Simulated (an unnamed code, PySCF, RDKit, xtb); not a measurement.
# MgHClO: which of the isomers drawn lies lowest?, part 2 of 2

Which of a sample of isomers of MgHClO is the most stable in the gas at 298.15 K, and what are its properties? The sample is small against all isomers, and the most stable one of this formula need not be in it. One structure proposed beforehand is put among the starts (marked given), to see whether the search confirms or beats it.

xtb, the unnamed code and PySCF; isolated molecules.

## (12) Putting it together

Energies in kcal/mol from c846a; G adds the thermal terms to the CCSD(T)/def2-TZVP energy. The columns left of the relaxed level are at the tight-binding geometries.

```csv
label,SMILES,spin,HF/STO-3G,r2SCAN-D4/def2-SVP,PBE0-D4/def2-SVP,HF/def2-TZVP,MP2/def2-TZVP,CCSD(T)/def2-TZVP,G,share at equilibrium,T1
c846a,[OH][Mg][Cl],singlet,0.0,0.0,0.0,0.0,0.0,0.0,0.0,100.0 %,0.009
c228,[OH][Mg][Cl],triplet,120.4,102.1,78.6,72.0,101.7,89.4,87.4,< 0.1 %,0.039
c638,[O]1[MgH][Cl]1 ‡,singlet,102.7,107.0,104.5,109.5,107.1,101.6,97.7,< 0.1 %,0.013
```

‡ marks the bonded skeleton alone, with all bonds drawn single: no Lewis structure was assigned that passes a check against the bond lengths.

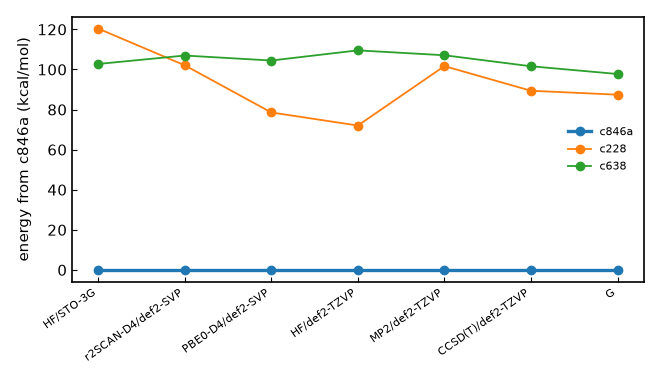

The finalists at each level, measured from c846a.

Lowest found: c846a, `[OH][Mg][Cl]`, a singlet of point group C∞v. Bond lengths: Cl1–Mg2 2.197 Å, Mg2–O3 1.751 Å, O3–H4 0.951 Å. Angles: Cl1–Mg2–O3 180.0°, Mg2–O3–H4 180.0°.

```xyz
4

Cl    0.0000    0.0000   -2.7611
Mg    0.0000    0.0000   -0.5636
O     0.0000    0.0000    1.1870
H     0.0000    0.0000    2.1378
```

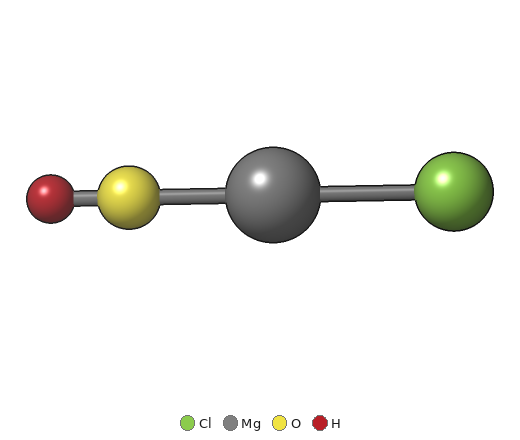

The lowest structure found, seen from a chosen angle (chlorine green, magnesium grey, oxygen yellow, hydrogen red).

## (13) Density, orbitals and dipole (PBE0/def2-TZVPD)

Input file input.yaml:

```yaml
crystal:
  periodic: [false, false, false]
  atoms:
    - {symbol: Cl, position_ang: [0.000000, 0.000000, -2.761116]}
    - {symbol: Mg, position_ang: [0.000000, 0.000000, -0.563620]}
    - {symbol: O, position_ang: [0.000000, 0.000000, 1.186978]}
    - {symbol: H, position_ang: [0.000000, 0.000000, 2.137757]}
basis:
  gaussian:
    orbitals: def2-TZVPD
hamiltonian:
  xc: {name: PBE0}
output:
  forces: true
  orbitals: {seedname: orbitals}
```

Started as:

```sh
$ dft run input.yaml --threads 2 --pin off --max-ram 5220MiB --events-out events.jsonl --progress --plain --runs-dir runs
```

The log of the run (excerpt; [...] marks lines left out):

```text
Warning: RAYON_NUM_THREADS=2 ignored (pool sized by the plan → 2); use --threads N
Functional definition: PBE0
  name "PBE0"
[...]
851 factors; their error is unknown
[...]
mean field -20025.78345795 eV, -735.9339681161 hartree, gradient 3.0e-5 eV, S^2 0.000000; 0 other end points of the search recorded, 0 dependent functions left out
[...]
reference -20025.78350059 eV, -735.9339696833 hartree; 19, 19 occupied and 111, 111 virtual orbitals, 851 factors
Total energy: -20025.78350059 eV, -735.9339696833 hartree
Atom 0 at     0.000000     0.000000    -2.761116 Å, force     0.000000    -0.000000     0.252752 eV/Å
Atom 1 at     0.000000     0.000000    -0.563620 Å, force    -0.000000     0.000000    -0.180391 eV/Å
Atom 2 at     0.000000     0.000000     1.186978 Å, force    -0.000000    -0.000000     0.164076 eV/Å
Atom 3 at     0.000000     0.000000     2.137757 Å, force     0.000000    -0.000000    -0.236436 eV/Å
Dipole moment:     0.000000    -0.000000     0.430829 e Å
```

Wall time 2 s (2 threads of Arm Neoverse V1, shared host).

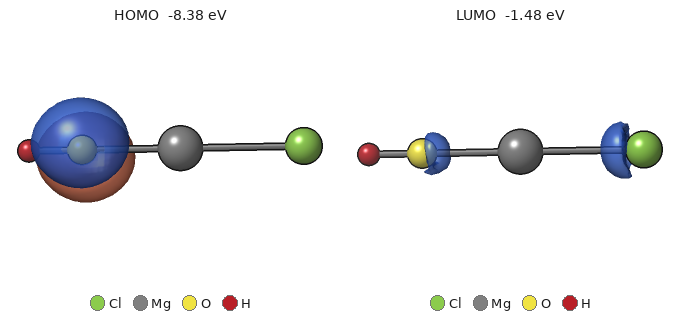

Frontier orbitals of this run, surfaces at ±0.2 Å^-3/2.

## (14) Frequencies after a tight-binding relaxation (GFN2-xTB)

Input file start.xyz:

```xyz
4
c846a
Cl     0.000000     0.000000    -2.761116
Mg     0.000000     0.000000    -0.563620
O      0.000000     0.000000     1.186978
H      0.000000     0.000000     2.137757
```

Started as:

```sh
$ xtb start.xyz --gfn 2 --ohess tight
```

The log of the run (excerpt; [...] marks lines left out):

```text
* xtb version 6.7.1
[...]
          :  # basis functions                  25          :
[...]
          :  # electrons                        16          :
[...]
          :  Hamiltonian                  GFN2-xTB          :
[...]
          :  net charge                          0          :
          :  unpaired electrons                  0          :
[...]
   *** convergence criteria satisfied after 19 iterations ***
[...]
   *** GEOMETRY OPTIMIZATION CONVERGED AFTER 6 ITERATIONS ***
[...]
   *** convergence criteria satisfied after 3 iterations ***
[...]
         ::                     SUMMARY                     ::
         :::::::::::::::::::::::::::::::::::::::::::::::::::::
         :: total energy              -9.727104558007 Eh    ::
         :: gradient norm              0.000063350033 Eh/a0 ::
         :: HOMO-LUMO gap              2.193140849173 eV    ::
         ::.................................................::
         :: SCC energy                -9.763248411649 Eh    ::
         :: -> isotropic ES            0.120793264782 Eh    ::
         :: -> anisotropic ES          0.003288492615 Eh    ::
         :: -> anisotropic XC         -0.000992713950 Eh    ::
         :: -> dispersion             -0.001386500075 Eh    ::
         :: repulsion energy           0.036143853642 Eh    ::
         :: add. restraining           0.000000000000 Eh    ::
         :: total charge               0.000000000000 e     ::
         :::::::::::::::::::::::::::::::::::::::::::::::::::::
[...]
         8        2.0000           -0.4204001             -11.4397 (HOMO)
         9                         -0.3398037              -9.2465 (LUMO)
[...]
     #   Z          covCN         q      C6AA      α(0)
     1  17          0.733    -0.187   104.771    15.656
Molecule has the following symmetry elements: (Cinf) (sigma)
It seems to be the Cinfv point group
     2  12          1.436     0.454   127.268    28.112
     3   8          1.506    -0.573    24.652     6.696
     4   1          0.810     0.306     0.703     1.317
[...]
          | TOTAL ENERGY               -9.727104558006 Eh   |
          | TOTAL ENTHALPY             -9.710202909877 Eh   |
          | TOTAL FREE ENERGY          -9.741583113110 Eh   |
          | GRADIENT NORM               0.000063394226 Eh/α |
[...]
```

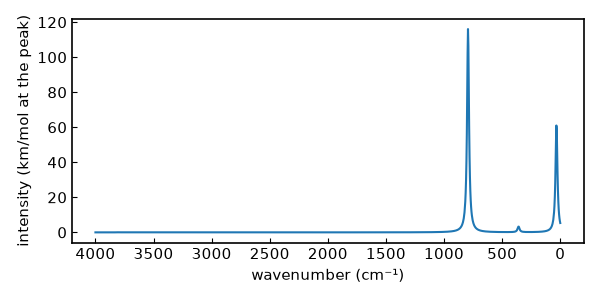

Harmonic infrared spectrum, unscaled, lines broadened by 10 cm⁻¹.

## (15) Electronic excitations (TD-CAM-B3LYP/def2-SVPD)

An in-house driver calls PySCF's response routines at TD-CAM-B3LYP/def2-SVPD; it has no typed input.

The log of the run:

```text
coarse grid: 4960 points
cycle   1  E = -735.7292466668  dE =  6.951e-02  |g| = 8.357e-01  |ddm| = 3.122e+00
cycle   2  E = -735.5251643478  dE =  2.041e-01  |g| = 1.336e+00  |ddm| = 1.567e+00
cycle   3  E = -735.8765806166  dE = -3.514e-01  |g| = 8.342e-02  |ddm| = 9.217e-01
cycle   4  E = -735.8781945192  dE = -1.614e-03  |g| = 3.247e-02  |ddm| = 1.429e-01
cycle   5  E = -735.8784732530  dE = -2.787e-04  |g| = 3.683e-03  |ddm| = 5.171e-02
cycle   6  E = -735.8784788860  dE = -5.633e-06  |g| = 9.268e-04  |ddm| = 1.120e-02
final grid: 39856 points
cycle   7  E = -735.9589302716  dE = -7.557e-06  |g| = 1.433e-03  |ddm| = 3.121e-02
cycle   8  E = -735.9589305496  dE = -2.779e-07  |g| = 1.063e-03  |ddm| = 3.922e-03
cycle   9  E = -735.9589308162  dE = -2.667e-07  |g| = 1.857e-04  |ddm| = 1.459e-03
cycle  10  E = -735.9589308214  dE = -5.144e-09  |g| = 1.263e-04  |ddm| = 2.637e-04
cycle  11  E = -735.9589308247  dE = -3.360e-09  |g| = 1.593e-05  |ddm| = 1.100e-04
cycle  12  E = -735.9589308248  dE = -9.413e-11  |g| = 3.295e-06  |ddm| = 2.979e-05
converged SCF energy = -735.9589308248

Static polarisability (au): isotropic 38.061, principal 34.439 34.439 45.303

Singlet excitations
state   eV       nm        f      main configurations
  1   5.7181    216.8   0.01912   H->L 0.58, H-1->L 0.36
  2   5.7181    216.8   0.01912   H-1->L 0.58, H->L 0.36
  3   6.1642    201.1   0.08025   H-2->L 0.91
  4   6.1642    201.1   0.08025   H-3->L 0.91
  5   7.4015    167.5   0.08407   H-4->L 0.81
  6   7.4399    166.6   0.00000   H->L+2 0.25, H-1->L+1 0.25, H->L+1 0.16
  7   7.4717    165.9   0.00000   H-1->L+2 0.30, H->L+1 0.30, H-1->L+1 0.12
  8   7.4717    165.9   0.00000   H->L+2 0.30, H-1->L+1 0.30, H-1->L+2 0.12

Triplet excitations (Tamm-Dancoff, eV): 5.4257 5.4257 5.8716
```

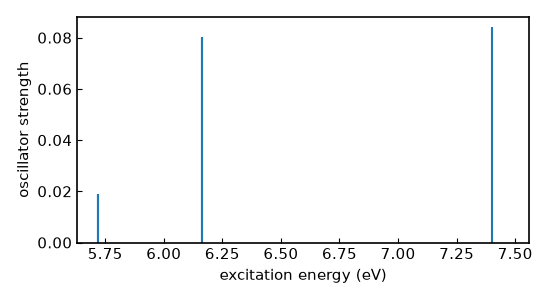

Vertical excitations as sticks.

The roots found:

```csv
excited state,energy (eV),strength
1,5.718,0.0191
2,5.718,0.0191
3,6.164,0.0803
4,6.164,0.0803
5,7.402,0.0841
6,7.440,0.0000
7,7.472,0.0000
8,7.472,0.0000
```

## (16) NMR shieldings (GIAO PBE0/pcSseg-1)

An in-house driver calls PySCF's response routines at GIAO PBE0/pcSseg-1; it has no typed input.

The log of the run:

```text
coarse grid: 4960 points
cycle   1  E = -735.6405747085  dE =  1.492e-01  |g| = 9.170e-01  |ddm| = 1.979e+00
cycle   2  E = -735.2908104891  dE =  3.498e-01  |g| = 1.602e+00  |ddm| = 1.504e+00
cycle   3  E = -735.8000961319  dE = -5.093e-01  |g| = 1.286e-01  |ddm| = 1.007e+00
cycle   4  E = -735.8035593715  dE = -3.463e-03  |g| = 5.904e-02  |ddm| = 1.814e-01
cycle   5  E = -735.8042799146  dE = -7.205e-04  |g| = 5.364e-03  |ddm| = 6.090e-02
cycle   6  E = -735.8042848821  dE = -4.968e-06  |g| = 1.364e-03  |ddm| = 4.434e-03
final grid: 39856 points
cycle   7  E = -735.8317903915  dE = -1.084e-05  |g| = 6.432e-03  |ddm| = 7.900e-03
cycle   8  E = -735.8317833321  dE =  7.059e-06  |g| = 8.797e-03  |ddm| = 7.964e-03
cycle   9  E = -735.8317963988  dE = -1.307e-05  |g| = 9.093e-04  |ddm| = 4.826e-03
cycle  10  E = -735.8317965119  dE = -1.131e-07  |g| = 1.280e-04  |ddm| = 5.832e-04
cycle  11  E = -735.8317965162  dE = -4.281e-09  |g| = 3.060e-05  |ddm| = 1.806e-04
cycle  12  E = -735.8317965164  dE = -1.867e-10  |g| = 4.347e-06  |ddm| = 2.836e-05
converged SCF energy = -735.8317965164

GIAO shielding tensors (ppm)
atom      isotropic    diamagn.    paramagn.     s11        s22        s33       span
  0 Cl    1134.443    1148.097     -13.655   1125.712   1125.714   1151.903     26.191
  1 Mg     533.297     708.539    -175.242    442.624    442.624    714.642    272.018
  2 O      388.533     395.471      -6.938    374.077    374.080    417.442     43.365
  3 H       31.477      32.850      -1.373     23.201     23.201     48.030     24.829
```

Isotropic shieldings, averaged over atoms that the bond graph makes equivalent (absolute, not shifts):

```csv
atoms,shielding (ppm)
Cl1,1134.4
Mg2,533.3
O3,388.5
H4,31.48
```

## (17) The cation at the same geometry (PBE0/def2-TZVPD)

Input file input.yaml:

```yaml
crystal:
  periodic: [false, false, false]
  atoms:
    - symbol: Cl
      position_ang: [0.000000, 0.000000, -2.761116]
    - symbol: Mg
      position_ang: [0.000000, 0.000000, -0.563620]
    - symbol: O
      position_ang: [0.000000, 0.000000, 1.186978]
    - symbol: H
      position_ang: [0.000000, 0.000000, 2.137757]
basis:
  gaussian:
    orbitals: def2-TZVPD
hamiltonian:
  xc: pbe0
total_charge: 1
magnetization:
  spin_polarized: true
  initial_magnetization: 1
```

Started as:

```sh
$ dft run input.yaml --threads 2 --pin off --max-ram 5220MiB --events-out events.jsonl --progress --plain --runs-dir runs
```

The log of the run:

```text
Warning: RAYON_NUM_THREADS=2 ignored (pool sized by the plan → 2); use --threads N
[... 2 set-up lines as earlier in the session ...]
  parameter a = 0.25
  parameter kappa = 0.804
  parameter beta = 0.06672455060314922
  exchange = (1 - a)*pbe_x(kappa = kappa, mu = beta*pi^2/3) + a*exact_x
  correlation = pbe_c(beta = beta)
851 factors; their error is unknown
mean field evaluation 1: about -19998.7215 eV, gradient 6.9e1 eV
mean field evaluation 2: about -19862.5182 eV, gradient 1.3e2 eV
mean field evaluation 4: about -20014.0644 eV, gradient 1.5e1 eV
mean field evaluation 8: about -20015.0388 eV, gradient 1.6e0 eV
mean field evaluation 16: about -20015.1297 eV, gradient 1.4e-3 eV
mean field evaluation 32: about -20014.9932 eV, gradient 4.2e0 eV
mean field -20015.12973950 eV, -735.5424511846 hartree, gradient 6.9e-6 eV, S^2 0.759554; 3 other end points of the search recorded, 0 dependent functions left out
reference -20015.12978895 eV, -735.5424530015 hartree; 19, 18 occupied and 111, 112 virtual orbitals, 851 factors
Total energy: -20015.12978895 eV, -735.5424530015 hartree
```

Run time: 8.7 s. Hardware: 2 threads of Arm Neoverse V1, shared host; peak memory 0.38 GiB.

Difference from the parent: 10.65 eV.

## (18) The anion at the same geometry (PBE0/def2-TZVPD)

Input file input.yaml:

```yaml
crystal:
  periodic: [false, false, false]
  atoms:
    - {symbol: Cl, position_ang: [0.000000, 0.000000, -2.761116]}
    - {symbol: Mg, position_ang: [0.000000, 0.000000, -0.563620]}
    - {symbol: O, position_ang: [0.000000, 0.000000, 1.186978]}
    - {symbol: H, position_ang: [0.000000, 0.000000, 2.137757]}
basis:
  gaussian: {orbitals: def2-TZVPD}
total_charge: -1
magnetization: {spin_polarized: true, initial_magnetization: 1}
hamiltonian: {xc: pbe0}
scf: {lower_state_search: "off"}
```

Started as:

```sh
$ dft run input.yaml --threads 2 --pin off --max-ram 5220MiB --events-out events.jsonl --progress --plain --runs-dir runs
```

The log of the run (excerpt; [...] marks lines left out):

```text
Warning: RAYON_NUM_THREADS=2 ignored (pool sized by the plan → 2); use --threads N
[... 2 set-up lines as earlier in the session ...]
[...]
851 factors; their error is unknown
[...]
mean field -20025.97529274 eV, -735.9410179145 hartree, gradient 6.3e-6 eV, S^2 0.751572; 0 other end points of the search recorded, 0 dependent functions left out
reference -20025.97532178 eV, -735.9410189817 hartree; 20, 19 occupied and 110, 111 virtual orbitals, 851 factors
Total energy: -20025.97532178 eV, -735.9410189817 hartree
Checks for a lower state left out: stability, starts, cluster_reference, orbital_swaps, neighbouring_geometries, increment
```

Wall time 2.1 s (2 threads of Arm Neoverse V1, shared host).

Parent less the species with the added electron: 0.19 eV.

## (19) The triplet at the same geometry (PBE0/def2-TZVPD)

Changes to input.yaml since step 18:

```diff
@@ -9,5 +9,4 @@
   gaussian: {orbitals: def2-TZVPD}
-total_charge: -1
-magnetization: {spin_polarized: true, initial_magnetization: 1}
+total_charge: 0
+magnetization: {spin_polarized: true, initial_magnetization: 2}
 hamiltonian: {xc: pbe0}
-scf: {lower_state_search: "off"}
```

Started as:

```sh
$ dft run input.yaml --threads 2 --pin off --max-ram 5220MiB --events-out events.jsonl --progress --plain --runs-dir runs
```

The log of the run (excerpt; [...] marks lines left out):

```text
Warning: RAYON_NUM_THREADS=2 ignored (pool sized by the plan → 2); use --threads N
[... 7 set-up lines as earlier in the session ...]
851 factors; their error is unknown
mean field evaluation 1: about -20011.3799 eV, gradient 4.7e1 eV
mean field evaluation 2: about -19883.0973 eV, gradient 1.2e2 eV
mean field evaluation 4: about -20014.8112 eV, gradient 3.1e1 eV
mean field evaluation 8: about -20019.8289 eV, gradient 7.1e0 eV
mean field evaluation 16: about -20020.3774 eV, gradient 5.7e-2 eV
mean field evaluation 32: about -20020.4515 eV, gradient 1.7e-1 eV
mean field evaluation 64: about -20020.3724 eV, gradient 3.6e0 eV
mean field -20020.45186549 eV, -735.7380357069 hartree, gradient 1.0e-5 eV, S^2 2.006960; 6 other end points of the search recorded, 0 dependent functions left out
reference -20020.45190391 eV, -735.7380371188 hartree; 20, 18 occupied and 110, 112 virtual orbitals, 851 factors
Total energy: -20020.45190391 eV, -735.7380371188 hartree
```

Wall time 15 s (2 threads of Arm Neoverse V1, shared host); peak memory 0.39 GiB.

It lies 5.33 eV above the singlet.

## (20) Stability of the closed-shell solution (PBE0/def2-SVP)

Input file calc.py:

```python
# [OH][Mg][Cl]
from pyscf import gto, dft

mol = gto.Mole()
mol.atom = [
    ('Cl', (0.000000, 0.000000, -2.761116)),
    ('Mg', (0.000000, 0.000000, -0.563620)),
    ('O', (0.000000, 0.000000, 1.186978)),
    ('H', (0.000000, 0.000000, 2.137757)),
]
mol.spin = 0
mol.max_memory = 3720
mol.basis = 'def2-svp'
mol.verbose = 3
mol.build()

ks = dft.RKS(mol)
ks.xc = 'pbe0'
ks = ks.density_fit(auxbasis='def2-universal-jkfit')
ks.max_cycle = 100
ks.grids.level = 3
ks.kernel()
if not ks.converged:
    ks = ks.newton().run(ks.mo_coeff, ks.mo_occ)

e_tot = ks.e_tot
print('Final energy', e_tot)
mo_i, mo_e, stable_i, stable_e = ks.stability(internal=True, external=True, return_status=True)
print('stable: internal', stable_i, 'external', stable_e)
```

Started as:

```sh
$ OMP_NUM_THREADS=2 python calc.py
```

The log of the run:

```text
converged SCF energy = -735.609797975782
Final energy -735.6097979757817
<class 'pyscf.df.df_jk.DFRKS'> wavefunction is stable in the internal stability analysis
<class 'pyscf.df.df_jk.DFRKS'> wavefunction is stable in the real -> complex stability analysis
<class 'pyscf.df.df_jk.DFRKS'> wavefunction is stable in the RHF/RKS -> UHF/UKS stability analysis
stable: internal True external True
```

## (21) Outcome

What follows sums up all 2 parts.

| quantity | value |
| --- | --- |
| lowest structure found | [OH][Mg][Cl], singlet, C∞v |
| next finalist | [OH][Mg][Cl], triplet, 87.4 kcal/mol higher in G |
| share at equilibrium, among the finalists | 100.0 % |
| funnel | 8 starts, 4 minima at GFN2-xTB, 6 screening runs, 3 relaxed, 3 ranked |
| harmonic wavenumbers, lowest and highest (PBE0-D4/def2-SVP) | 132 and 4105 cm⁻¹ |
| rotational constants, same geometry | 0.08489 cm⁻¹ |
| dipole moment (PBE0/def2-TZVPD) | 2.07 D |
| HOMO energy (PBE0/def2-TZVPD) | -8.38 eV |
| LUMO energy (PBE0/def2-TZVPD) | -1.48 eV |
| HOMO–LUMO gap (PBE0/def2-TZVPD) | 6.91 eV |
| lowest excitation (TD-CAM-B3LYP/def2-SVPD) | 5.72 eV (f = 0.019) |
| lowest triplet excitation, same level, Tamm-Dancoff | 5.43 eV |
| vertical ionisation energy | 10.65 eV |
| vertical electron affinity | 0.19 eV |
| vertical triplet less singlet | +5.33 eV |

**Reading.** The search ends on `[OH][Mg][Cl]`. The margin of 87.4 kcal/mol over the next finalist is beyond the usual error of the last level; it says nothing of structures that weren't ranked. HF/STO-3G, r2SCAN-D4/def2-SVP, PBE0-D4/def2-SVP, HF/def2-TZVP and MP2/def2-TZVP already put its bonding pattern lowest among the structures in one piece. The structure proposed beforehand is the winner. Lowest found is not proven lowest: the search is finite, and each finalist counts with one conformer. Only 1 drawn pattern was tried, so whole families of isomers are missing, and the result ranks this sample alone. Bonds to the alkali or alkaline-earth atom are largely ionic, and its place along soft bends is ill-defined. The lowest isomer need not be the one that is made and kept in a bottle, which depends on barriers.
